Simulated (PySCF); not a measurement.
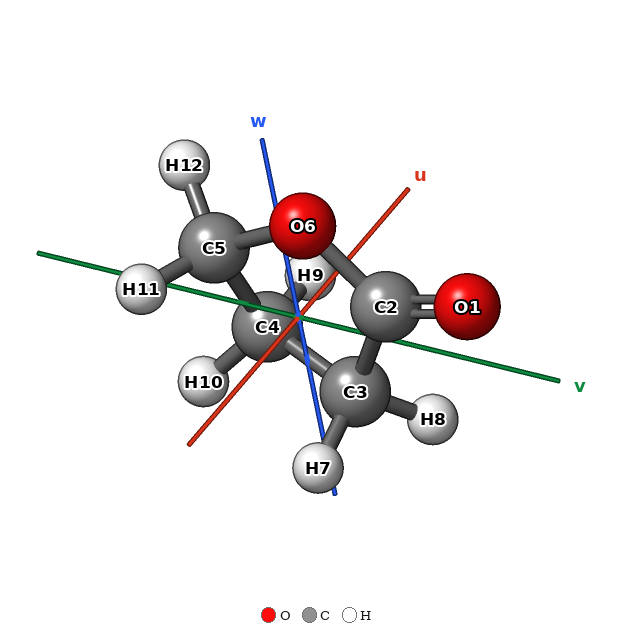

The lines u, v and w are the principal axes of the static dipole polarisability. The computed structure is the end point of a PBE0-D3(BJ)/def2-SVP optimisation. No frequency run is at hand to confirm it as a minimum. Method: PBE0/6-31+G* (PySCF 2.14.0).

> Along which axis is the molecule most polarisable, and along which least?

Most along v, least along u.

> Give the three principal values.

u 40.0, v 59.8, w 47.7 bohr³; mean 49.2, anisotropy 17.3 bohr³.

Timing: the TDDFT PBE0/6-31+G* run behind this (12 atoms in its input) took 11 s of wall time on one thread of Intel Xeon Platinum 8488C, with a peak memory of 0.56 GiB. The host was shared with other jobs, which can slow a run.
